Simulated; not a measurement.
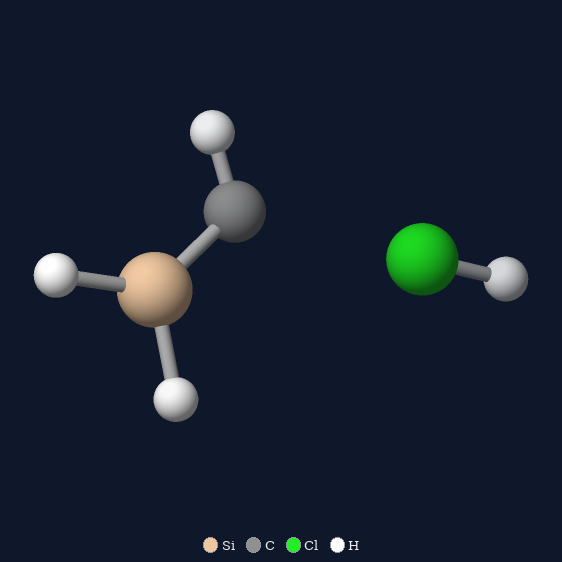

State: charge −1, singlet. Computed geometry: PBE0-D4/def2-TZVPD optimisation. No frequency run is at hand to confirm it as a minimum. Level of theory: RHF-CCSD(T), frozen core/def2-TZVPPD.

Q: What is the T1 diagnostic?

A: 0.020.

Timing: a run of the CCSD(T)/def2-TZVPPD calculation behind this (7 atoms in its input) took 61 s of wall time on 2 threads of Arm Neoverse V1. The host was shared, and the program was a development build.
